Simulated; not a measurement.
Consider TaF₄.

```xyz
10
Lattice="5.6014 0.0000 0.0000 0.0000 10.7965 0.0000 0.0000 0.0000 2.8576" Properties=species:S:1:pos:R:3 pbc="T T T"
Ta    0.0000    0.0000    0.0000
Ta    2.8007    5.3982    0.0000
F     4.3464    4.3338    0.0000
F     1.5457    1.0644    0.0000
F     3.6721    6.6645    1.4288
F     4.7300    1.2663    1.4288
F     0.8714    9.5301    1.4288
F     1.9293    4.1319    1.4288
F     4.0557    9.7320    0.0000
F     1.2550    6.4626    0.0000
```

Space group Pbam; a cell that goes back to a database of computed crystals (as listed there, or changed since), not necessarily the ambient phase; a generated structure, not necessarily the stable one.

All numbers below come from an electronic-structure code, DFT PBE, scalar-relativistic, plane waves, PAW.

Question: What can the converged valence pseudo-density and electron localisation function tell about the bonding?

Answer: Ta–F (1.88 Å): the density is about 1.1 e/Å³ at the midpoint; the ELF peaks at about 0.80 in the valence shell of F, 0.5 Å from its nucleus, and drops to about 0.20 between the two atoms: no localised pair shows between them.
Bader's partition of the density gives Ta +2.60 and F −0.65 e.

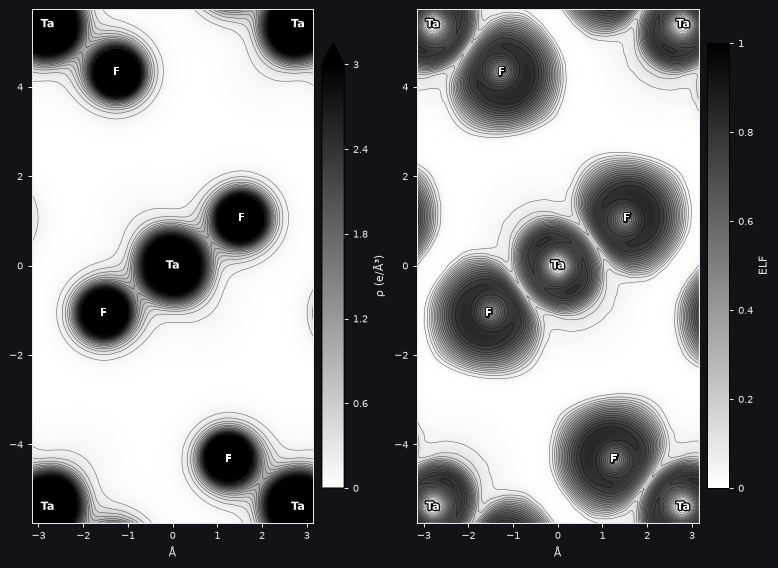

Computed valence pseudo-density and electron localisation function on the (001) plane of the conventional cell, in this order. 

The density is the valence pseudo-density of a PAW calculation; it isn't the true density close to the nuclei.

Cost: the PBE single point behind this (10 atoms in its input) took 3.6 min (wall time) on one thread of Arm Neoverse V2, with a peak memory of 1.2 GiB. The command was `dft run input.yaml --threads 1 --pin off --max-ram 2560MiB --backend cpu --events-out ev --progress --plain --runs-dir out`. The host was shared, and the program was a development build.
